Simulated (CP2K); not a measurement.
# AlSiH5O (SMILES O[SiH2][AlH2]): a chain of runs, part 2 of 2

CP2K 2026.2.

**3. Vibrational wavenumbers at IPEA1-xTB (run 2)**

molecule.pdb reads:

```
HETATM    1 O    MOL A   1       5.550   7.643   5.616  1.00  0.00           O
HETATM    2 Si   MOL A   1       6.963   8.224   6.044  1.00  0.00          SI
HETATM    3 Al   MOL A   1       8.103   6.348   6.904  1.00  0.00          AL
HETATM    4 H    MOL A   1       4.660   7.608   5.275  1.00  0.00           H
HETATM    5 H    MOL A   1       7.580   8.947   4.933  1.00  0.00           H
HETATM    6 H    MOL A   1       6.799   9.383   6.920  1.00  0.00           H
HETATM    7 H    MOL A   1       9.523   6.307   7.492  1.00  0.00           H
HETATM    8 H    MOL A   1       7.474   4.945   6.947  1.00  0.00           H
END
```

qs.inp reads:

```
&FORCE_EVAL
   METHOD QS
   &DFT
      CHARGE 0
      MULTIPLICITY 1
      &QS
         METHOD XTB
         EPS_DEFAULT 1.0E-10
         &XTB
            GFN_TYPE TBLITE
            &TBLITE
               METHOD IPEA1
            &END TBLITE
            CHECK_ATOMIC_CHARGES F
         &END XTB
      &END QS
      &POISSON
         PERIODIC NONE
         POISSON_SOLVER ANALYTIC
      &END POISSON
      # SCF settings
      &SCF
         SCF_GUESS ATOMIC
         EPS_SCF 1.0E-08
         MAX_SCF 150
         ADDED_MOS 4
         &DIAGONALIZATION
            ALGORITHM STANDARD
         &END DIAGONALIZATION
         &MIXING
            METHOD DIRECT_P_MIXING
            ALPHA 0.4
         &END MIXING
         &SMEAR ON
            METHOD FERMI_DIRAC
            ELECTRONIC_TEMPERATURE [K] 300
         &END SMEAR
      &END SCF
      &PRINT
         &MOMENTS
            PERIODIC F
            REFERENCE COM
            MAX_MOMENT 1
         &END MOMENTS
         &MULLIKEN OFF
         &END MULLIKEN
         &HIRSHFELD OFF
         &END HIRSHFELD
      &END PRINT
   &END DFT
   &SUBSYS
      # box in angstrom
      &CELL
         ABC [angstrom] 14.9 14.4 12.6
         PERIODIC NONE
      &END CELL
      &TOPOLOGY
         COORD_FILE_NAME molecule.pdb
         COORD_FILE_FORMAT PDB
         CONN_FILE_FORMAT OFF
         &CENTER_COORDINATES
         &END CENTER_COORDINATES
      &END TOPOLOGY
   &END SUBSYS
&END FORCE_EVAL

# normal modes by finite differences
&VIBRATIONAL_ANALYSIS
   DX 0.01
   INTENSITIES T
   NPROC_REP 1
   &PRINT
      &PROGRAM_RUN_INFO ON
      &END PROGRAM_RUN_INFO
   &END PRINT
&END VIBRATIONAL_ANALYSIS

&GLOBAL
   PROJECT qs
   RUN_TYPE VIBRATIONAL_ANALYSIS
   PRINT_LEVEL LOW
&END GLOBAL
```

On the command line:

```bash
$ OMP_NUM_THREADS=1 cp2k.psmp qs.inp > qs.out
```

Output (excerpt; [...] marks lines left out):

```text
CP2K| version string:                                       CP2K version 2026.2
[...]
 GLOBAL| Method name                                                        CP2K
[...]
 GLOBAL| Run type                                           VIBRATIONAL_ANALYSIS
[...]
                             - Atoms:                                          8
[...]
                             - Spherical basis functions:                     33
[...]
  Dipole moment [Debye]
    X=   -0.00415741 Y=    0.00468036 Z=   -0.01016965     Total=     0.01194201
 VIB|
[...]
 VIB|Frequency (cm^-1)  8.0673015050E+01    1.2375567507E+02    3.4589620662E+02
 VIB|IR int (KM/Mole)   1.7295696524E-01    3.3819945403E+00    1.1436723562E+01
[...]
 VIB|Frequency (cm^-1)  1.0278183686E+03    1.8986706465E+03    1.9441052523E+03
 VIB|IR int (KM/Mole)   2.5221793424E+01    1.5583787836E+02    3.1574272739E+02
[...]
 VIB|Frequency (cm^-1)  2.3312842198E+03    2.3921239285E+03    4.1489851206E+03
 VIB|IR int (KM/Mole)   2.8754928009E+01    8.6667680540E+00    7.3366759150E+01
[...]
```

Run time: 1.5 s. Hardware: 1 thread of Arm Neoverse V1, shared host.

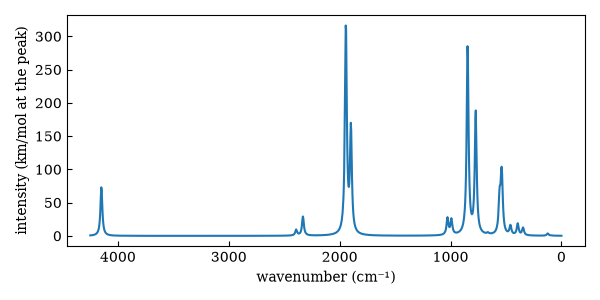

Harmonic infrared spectrum, unscaled, lines broadened by 10 cm⁻¹.

**4. Outcome**

The summary covers parts 1 to 2.

| quantity | value |
| --- | --- |
| run 1, IPEA1-xTB: total energy at the end | -10.82282 Eh |
| run 1, IPEA1-xTB: dipole moment (from atomic charges alone) | 2.05 D |
| run 2, IPEA1-xTB: lowest harmonic wavenumber | 81 cm⁻¹ |
| run 2, IPEA1-xTB: highest harmonic wavenumber | 4149 cm⁻¹ |
| run 2, IPEA1-xTB: zero-point energy | 120.0 kJ/mol |

The dipole (run 1, IPEA1-xTB) comes from point charges on the atoms alone, without atomic dipoles, so it is partial. The optimisation (run 1, IPEA1-xTB) took 76 steps and changed the energy by -1.285 eV. All 18 modes (run 2, IPEA1-xTB) are real, so the shape is a minimum at this level.
